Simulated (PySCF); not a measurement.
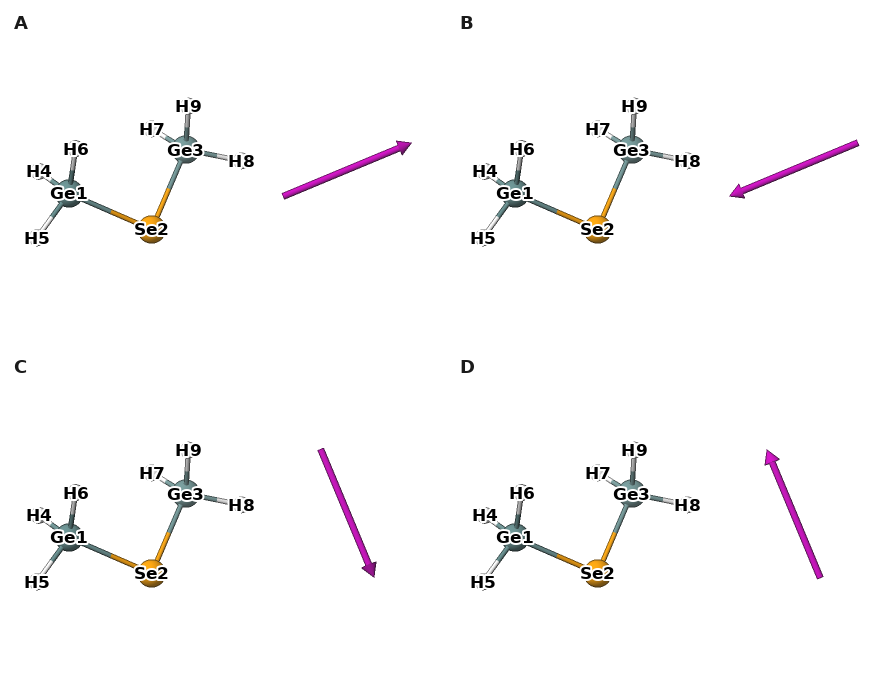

The same molecule four times, each with an arrow. The geometry was computed by an optimisation with GFN2-xTB. No frequency run is at hand to confirm it as a minimum. Method: ωB97X-D/def2-SVPD, gas phase (PySCF 2.14.0).

### Which arrow points along the dipole moment, from the negative to the positive end?

D. The dipole moment is 1.09 D; it points from the side of Se2 to the side of H4, H6, H7, H9 (the outermost atoms at the two ends).

The geometry is semi-empirical. Around Ge, Se such bond lengths and angles can be off by a tenth of an ångström or more and by several degrees, and values that hang on the shape move with them.

Cost: the TDDFT wB97X-D/def2-SVPD run behind this (9 atoms in its input) took 17 s of wall time on one thread (processor not recorded).
